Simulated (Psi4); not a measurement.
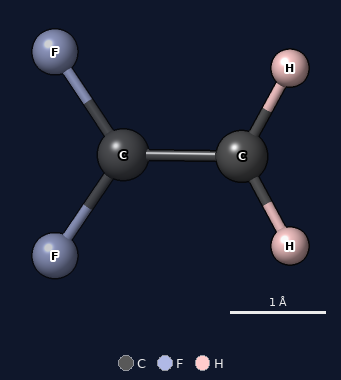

The input geometry (ball-and-stick view, seen at a tilt). Bond lengths as drawn: C–C 1.31 Å, C–F 1.31 Å and C–H 1.08 Å.

# Run report: C2H2F2, single-point calculation

The run: single-point calculation of C2H2F2, SMILES C=C(F)F. Method and program: HF/def2-TZVP, RHF (Psi4 1.11).

The geometry comes from this level: PBE0-D4/def2-TZVP.

## Input (c2h2f2.py)
```python
import psi4

psi4.set_memory(1600000000)
psi4.set_num_threads(1)
psi4.core.set_output_file('output.dat', False)

molecule = psi4.geometry("""
C     -0.115900     0.471000    -0.544400
C      0.105000    -0.394600     0.420100
F     -0.454900    -0.363600     1.607600
F      0.919200    -1.422100     0.343000
H      0.394200     0.360600    -1.488400
H     -0.805600     1.284800    -0.384200
symmetry c1
""")

psi4.set_options({
    'basis': 'def2-TZVP',
    'scf_type': 'df',
    'soscf': True,
})

e = psi4.energy("scf", molecule=molecule)
print(f'total energy {e:.8f} hartree = {e * 27.211386:.5f} eV')
```

Machine: 1 thread of Intel Xeon @ 2.90GHz (Ice Lake), 16 GiB of memory available, shared host.

Run as:
```bash
python c2h2f2.py
```

## Log
```
=> Loading Basis Set <=

    Name: DEF2-TZVP
    Role: ORBITAL
    Keyword: BASIS

         ---------------------------------------------------------
                                   SCF
                              RHF Reference
                        1 Threads,   1525 MiB Core
         ---------------------------------------------------------

  ==> Geometry <==

    Molecular point group: c1
    Full point group: C1

    Geometry (in Angstrom), charge = 0, multiplicity = 1:

       Center              X                  Y                   Z               Mass
    ------------   -----------------  -----------------  -----------------  -----------------
         C           -0.245180140724     0.960754260150    -1.070538722887    12.000000000000
         C           -0.024280140724     0.095154260150    -0.106038722887    12.000000000000
         F           -0.584180140724     0.126154260150     1.081461277113    18.998403162730
         F            0.789919859276    -0.932345739850    -0.183138722887    18.998403162730
         H            0.264919859276     0.850354260150    -2.014538722887     1.007825032230
         H           -0.934880140724     1.774554260150    -0.910338722887     1.007825032230

  Running in c1 symmetry.

  Rotational constants: A =      0.37017  B =      0.35082  C =      0.18012 [cm^-1]
  Rotational constants: A =  11097.35410  B =  10517.30964  C =   5399.77446 [MHz]
  Nuclear repulsion =  118.253191627133290

  Charge       = 0
  Multiplicity = 1
  Electrons    = 32
  Nalpha       = 16
  Nbeta        = 16

  ==> Algorithm <==

  SCF Algorithm Type is DF.
  DIIS enabled.
  MOM disabled.
  Fractional occupation disabled.
  Guess Type is SAD.
  Energy threshold   = 1.00e-06
  Density threshold  = 1.00e-06
  Integral threshold = 1.00e-12

  ==> Primary Basis <==

  Basis Set: DEF2-TZVP
    Blend: DEF2-TZVP
    Number of shells: 52
    Number of basis functions: 136
    Number of Cartesian functions: 156
    Spherical Harmonics?: true
    Max angular momentum: 3

   => Loading Basis Set <=

    Name: (DEF2-TZVP AUX)
    Role: JKFIT
    Keyword: DF_BASIS_SCF

  ==> Integral Setup <==

  DFHelper Memory: AOs need 0.051 GiB; user supplied 1.118 GiB.
  SCF_SUBTYPE=INCORE selected. In-core MEM_DF algorithm will be used.
  Using in-core AOs.

  ==> MemDFJK: Density-Fitted J/K Matrices <==

    J tasked:                   Yes
    K tasked:                   Yes
    wK tasked:                   No
    Memory [MiB]:              1144
    Algorithm:                 Core
    Schwarz Cutoff:           1E-12
    Mask sparsity (%):       0.9732
    Fitting Condition:        1E-10

   => Auxiliary Basis Set <=

  Basis Set: (DEF2-TZVP AUX)
    Blend: DEF2-UNIVERSAL-JKFIT
    Number of shells: 112
    Number of basis functions: 340
    Number of Cartesian functions: 404
    Spherical Harmonics?: true
    Max angular momentum: 4

  Minimum eigenvalue in the overlap matrix is 1.5552759701E-04.
  Reciprocal condition number of the overlap matrix is 2.2963295284E-05.
    Using symmetric orthogonalization.

  ==> Pre-Iterations <==

  SCF Guess: Superposition of Atomic Densities via on-the-fly atomic UHF (no occupation information).

   -------------------------
    Irrep   Nso     Nmo
   -------------------------
     A        136     136
   -------------------------
    Total     136     136
   -------------------------

  ==> Iterations <==

                           Total Energy        Delta E     RMS |[F,P]|

   @DF-RHF iter SAD:  -275.18621681443324   -2.75186e+02   0.00000e+00
   @DF-RHF iter   1:  -275.75703644076361   -5.70820e-01   3.55838e-03 DIIS/ADIIS
   @DF-RHF iter   2:  -275.83727289420813   -8.02365e-02   1.89426e-03 DIIS/ADIIS
   @DF-RHF iter   3:  -275.86216232245783   -2.48894e-02   2.74533e-04 SOSCF, nmicro=5
   @DF-RHF iter   4:  -275.86366010142530   -1.49778e-03   8.05621e-06 SOSCF, nmicro=5
   @DF-RHF iter   5:  -275.86366084082351   -7.39398e-07   1.47346e-07 SOSCF, nmicro=conv
  Energy and wave function converged.

  ==> Post-Iterations <==

    Orbital Energies [Eh]
    ---------------------

    Doubly Occupied:

       1A    -26.345498     2A    -26.345474     3A    -11.425741
       4A    -11.240870     5A     -1.708296     6A     -1.641187
       7A     -1.072425     8A     -0.889374     9A     -0.807097
      10A     -0.766807    11A     -0.753796    12A     -0.691824
      13A     -0.669513    14A     -0.638504    15A     -0.597498
      16A     -0.393050

    Virtual:

      17A      0.166437    18A      0.172313    19A      0.200368
      20A      0.219316    21A      0.277402    22A      0.281470
      23A      0.324309    24A      0.353262    25A      0.421499
      26A      0.423733    27A      0.486380    28A      0.498073
      29A      0.507534    30A      0.612582    31A      0.657254
      32A      0.695961    33A      0.710706    34A      0.773271
      35A      0.800314    36A      0.834368    37A      0.849690
      38A      0.869324    39A      0.869494    40A      0.946528
      41A      0.994675    42A      1.095884    43A      1.112985
      44A      1.118425    45A      1.174220    46A      1.235638
      47A      1.284915    48A      1.352876    49A      1.425455
      50A      1.615142    51A      1.656459    52A      1.681475
      53A      1.818418    54A      1.832231    55A      1.843586
      56A      1.999353    57A      2.027638    58A      2.053033
      59A      2.133885    60A      2.193078    61A      2.240726
      62A      2.258680    63A      2.264673    64A      2.442073
      65A      2.532878    66A      2.591775    67A      2.631529
      68A      2.697764    69A      2.702883    70A      2.707263
      71A      2.771902    72A      2.828472    73A      2.880901
      74A      2.917256    75A      2.945150    76A      3.040960
      77A      3.091256    78A      3.127219    79A      3.205649
      80A      3.277024    81A      3.360943    82A      3.380445
      83A      3.409785    84A      3.411843    85A      3.415662
      86A      3.473364    87A      3.566631    88A      3.654177
      89A      3.669948    90A      3.680253    91A      3.730877
      92A      3.778558    93A      3.940080    94A      4.141364
      95A      4.149426    96A      4.199619    97A      4.263257
      98A      4.310731    99A      4.336068   100A      4.337397
     101A      4.469485   102A      4.651492   103A      4.675103
     104A      4.927448   105A      5.018884   106A      5.073620
     107A      5.655485   108A      5.714147   109A      7.350956
     110A      7.359809   111A      7.365387   112A      7.365922
     113A      7.368090   114A      7.473428   115A      7.507612
     116A      7.582100   117A      7.679896   118A      7.705640
     119A      7.881591   120A      7.901487   121A      8.023278
     122A      8.399327   123A      8.874225   124A      8.971253
     125A      9.007592   126A      9.014178   127A      9.357466
     128A      9.373988   129A      9.489069   130A      9.550580
     131A      9.583061   132A      9.603888   133A     23.263633
     134A     24.113010   135A     58.886973   136A     59.067705

    Final Occupation by Irrep:
              A
    DOCC [    16 ]
    NA   [    16 ]
    NB   [    16 ]

  @DF-RHF Final Energy:  -275.86366084082351

   => Energetics <=

    Nuclear Repulsion Energy =            118.2531916271332904
    One-Electron Energy =                -616.2597983970334781
    Two-Electron Energy =                 222.1429459290766601
    Total Energy =                       -275.8636608408235134

Computation Completed

Properties will be evaluated at   0.000000,   0.000000,   0.000000 [a0]

Properties computed using the SCF density matrix

 Multipole Moments:

 ------------------------------------------------------------------------------------
     Multipole            Electronic (a.u.)      Nuclear  (a.u.)        Total (a.u.)
 ------------------------------------------------------------------------------------

 L = 1.  Multiply by 2.5417464519 to convert [e a0] to [Debye]
 Dipole X            :          0.7290514           -0.8221528           -0.0931013
 Dipole Y            :         -2.8565714            3.2212958            0.3647244
 Dipole Z            :          3.1829869           -3.5894198           -0.4064329
 Magnitude           :                                                    0.5539670

 ------------------------------------------------------------------------------------

	total time  =          1 seconds =       0.02 minutes
```

## Standard output
```
total energy -275.86366084 hartree = -7506.63256 eV
```

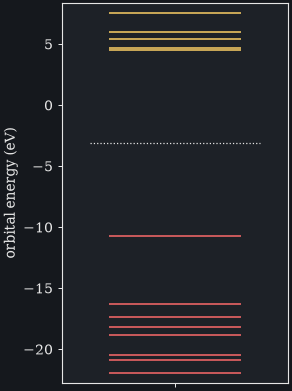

Orbital energies near the frontier; the dotted line parts filled from empty levels, and levels within 0.02 eV of each other stand side by side. Highest filled −10.70 eV, lowest empty 4.53 eV, 15.23 eV apart.

## Results in brief

| quantity | value |
| --- | --- |
| outcome | converged |
| total energy | −275.863661 hartree |
| basis functions | 136 |
| HOMO | −10.70 eV |
| LUMO | 4.53 eV |
| dipole moment | 1.41 D |
| wall time | 3.3 s |
| peak memory | 0.25 GiB |
